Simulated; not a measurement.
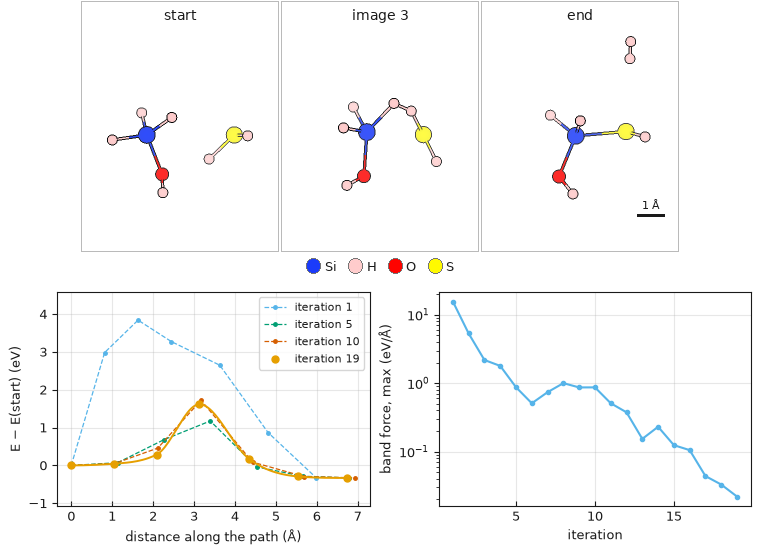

NEB run on SiH₆SO. Images are numbered from 0 (start) to 6 (end). The plot follows the band through its iterations. The picture is a ball-and-stick view, seen at a tilt.

Computed with an electronic-structure code, RKS PBE-D4/def2-SVP. Settings: 5 movable images; climbing image; force threshold 0.03 eV/Å; iteration limit 60; starting path through a guess of the saddle point.

Judge this run.

The result is final at these settings. The band converged in 19 iterations. The largest component of the band force went from 16 to 0.022 eV/Å. The climbing image converged on the top of the path. Its vibrational analysis gives one imaginary mode (999i cm⁻¹), as a transition state must have. The first iteration put the highest image at 3.84 eV. The energy climbs by 1.62 eV to image 3 and then falls by 1.95 eV, so the end point sits at −0.33 eV.

Cost: 3 min on 1 thread of Arm Neoverse V2, with other jobs on the host, peak memory 0.14 GiB.
